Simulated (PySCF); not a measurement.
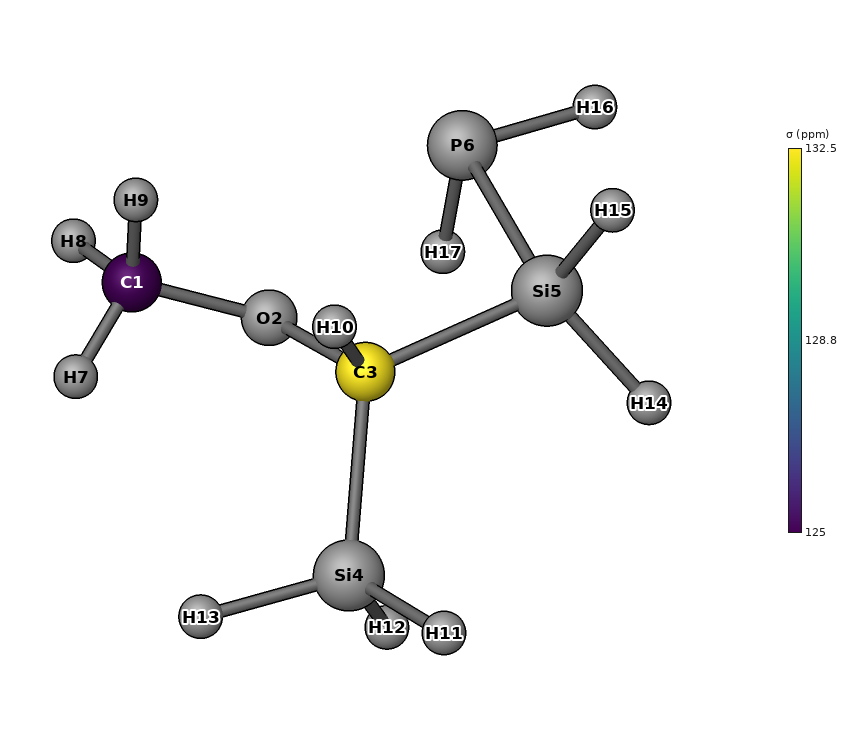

Atoms are coloured by their isotropic NMR shieldings (C only, the others grey). Computed geometry: GFN2-xTB optimisation. No frequency run is at hand to confirm it as a minimum. Properties computed with GIAO PBE0/pcSseg-1 NMR shielding, non-relativistic, gas phase (PySCF 2.14.0).

List the isotropic NMR shieldings of the C atoms.

```
atom  σ (ppm)
  C1    125.1
  C3    132.4
```

The geometry is semi-empirical. Around P, Si such bond lengths and angles can be off by a tenth of an ångström or more and by several degrees, and values that hang on the shape move with them.

The PBE0/pcSseg-1 NMR shielding run behind this (17 atoms in its input) took 26 s of wall time on one thread of Arm Neoverse V1, with a peak memory of 0.82 GiB. The host was shared, so the time is rough.
